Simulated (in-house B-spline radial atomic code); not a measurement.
The U¹³⁺ ion in the configuration [Xe] 4f14 5d9 6s1 6f1 (open shells shared over both j by 2j + 1). Method: Dirac-Hartree-Fock, average of configuration, Fermi nucleus, basis-set limit; computed with an in-house B-spline radial code.

Wanted: the number of electrons inside radius r (solid) and the radial density 4πr²ρ (dashed).

The count levels off at 79 electrons. Half of them lie within 0.290 bohr, 90 % within 0.863 bohr and 99 % within 1.85 bohr. The radial density has minima at 0.018, 0.074 and 0.21 bohr, where the count stands at 2.1, 10.8 and 30.2; these part the shells that the density resolves.

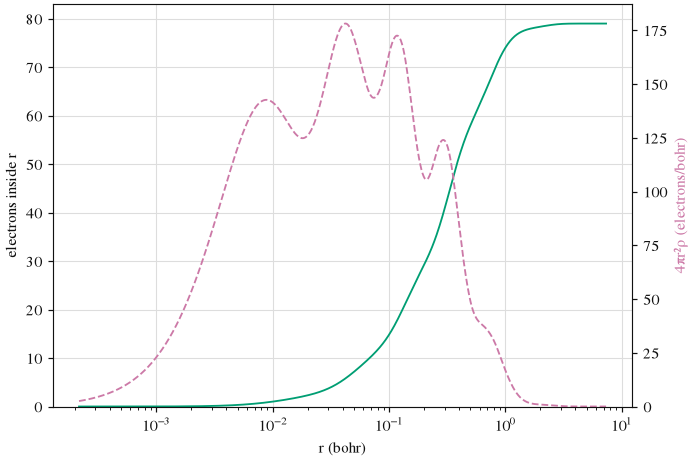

Cost: the run behind this took 1 s (wall time) on one thread (processor not recorded).
